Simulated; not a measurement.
**Run report: Ga3N, single-point calculation**

- system: Ga3N (P6/mmm, 4 atoms in the cell)
- method: DFT, revPBE, plane waves, PAW (unnamed code)

The structure was made by swapping elements on the sites of another compound; it need not be a known phase.

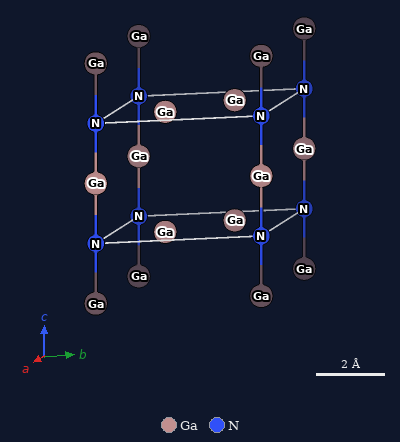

The input geometry (ball-and-stick view of the cell of the calculation, seen slightly off an axis; neighbours outside the cell are drawn fainter).

### Outcome

```csv
quantity,value
outcome,refused by the program
space group (tolerance 0.01 Å),P6/mmm (191)
hardware,"1 thread of Intel Xeon (Sapphire Rapids), 176 GiB of memory available, shared host"
```

Settings chosen away from the usual ones: hamiltonian.xc set to revpbe (from pbe); hamiltonian.pseudopotentials set to {"kind": "paw", "source": "jth"}; basis.ecutwfc removed. The program refused the input: “memory limit exceeded: the `cold-start seed` phase needs 3.25 GiB against the run's memory maximum of 2.50 GiB; largest carriers: wavefunctions 2.38 GiB, plane-wave basis 0.36 GiB, unmodelled-tail allowance 0.28 GiB, ion tables 0.17 GiB, trial-orbital tables 0.03 GiB …”

### Input
```yaml
crystal:
  lattice:
    - [5.0596086574, 0.0, 0.0]
    - [-2.5298043287, 4.3817496305, 0.0]
    - [0.0, 0.0, 3.5859401726]
  atoms:
    - { symbol: Ga, position: [0.0, 0.0, 0.5] }
    - { symbol: Ga, position: [0.3333333333, 0.6666666667, 0.0] }
    - { symbol: Ga, position: [0.6666666667, 0.3333333333, 0.0] }
    - { symbol: "N", position: [0.0, 0.0, 0.0] }
kpoints:
  mp_grid: { grid: [12, 12, 14] }
hamiltonian:
  xc: revpbe
  pseudopotentials: { kind: paw, source: jth }
scf:
  occupations: { method: gaussian, width: 0.1 }
output:
  forces: true
  eigenvalues: true
  stress: true
```

Run as:
```bash
dft run input.yaml --threads 1 --pin off --max-ram 2560MiB --backend cpu --events-out ev --progress --plain --runs-dir out
```

### What the program printed
```
Warning: [file] the checks of this Ga dataset prove no rule for summing its radial tables, as where they were carried onto another mesh than they were made on, and Gregory's rule is taken, under which a leading mesh point left out moves its sums only by what lay on the interval it spanned. That does not make them correct, and they differ from Quantum ESPRESSO's on this file; a re-export a fraction of a mesh step off can move them. hamiltonian.pseudopotentials.radial_quadrature: simpson_from_first_knot sums it by `pw.x`'s rule; on a PAW file no value gives `pw.x`'s numbers. What more to know: hamiltonian.pseudopotentials.radial_quadrature, in the input reference
Warning: [file] the checks of this N dataset prove no rule for summing its radial tables, as where they were carried onto another mesh than they were made on, and Gregory's rule is taken, under which a leading mesh point left out moves its sums only by what lay on the interval it spanned. That does not make them correct, and they differ from Quantum ESPRESSO's on this file; a re-export a fraction of a mesh step off can move them. hamiltonian.pseudopotentials.radial_quadrature: simpson_from_first_knot sums it by `pw.x`'s rule; on a PAW file no value gives `pw.x`'s numbers. What more to know: hamiltonian.pseudopotentials.radial_quadrature, in the input reference
Engine: dft, x86_64-unknown-linux-gnu
Pseudopotentials: kind: paw
Pseudopotential: Ga, paw, valence charge 13, recommended cutoff 3600 eV (normal), Ga.paw
Pseudopotential: N, paw, valence charge 5, recommended cutoff 1320 eV (normal), N.paw
Functional definition: revPBE
  parameter kappa = 1.245
  parameter beta = 0.06672455060314922
  exchange = pbe_x(kappa = kappa, mu = beta*pi^2/3)
  correlation = pbe_c(beta = beta)
name one with --spill-dir DIR, on a local disk that has 1.51 GiB free on top of a fifth of its size, which is kept free (a 1 TiB disk: 206.31 GiB free)
with nothing else changed it takes a maximum of at least 3.26 GiB, with nothing to spare, and 3.58 GiB leaves up to a tenth: --max-ram 3.58GiB where that set the maximum, else more of the term that did, and with no share typed, where 3.58 GiB is over 0.88 of the host's memory or its container's limit, a share of 0.88 or more that holds the maximum too (--max-ram-frac F), where one does; The budget is ten elevenths of this run's memory maximum, which was set by `override`, `--max-ram`. Only more of that lifts it, as far as the next of its terms, where there is one: `probe`, the memory found free on the host or within its container's limit (plus what this process already holds); `hard-limit-fraction`, `--max-ram-frac`'s share of the host's memory or its container's limit, at most the whole. Or run on fewer --threads (every phase holds memory for each worker), or reduce the deck (k-points, bands, cutoff, basis.xc_grid; a resume cannot: its deck is fixed); --dry-run prints the memory plan (there is none under scf.eigensolver.kind: dense, nor of a phonons: deck that is refused for the q-mesh of its integrals; under relax.cell it leaves out what runs after the relaxation; the manual's page Python interface lists what else it leaves out, under The engine at run.memory_plan())
```

Cost: the unnamed-code run behind this (4 atoms in its input) lasted 14 s of wall time on one thread of Intel Xeon Platinum 8488C (Sapphire Rapids). The machine was shared with other jobs. The unnamed code was a development build.
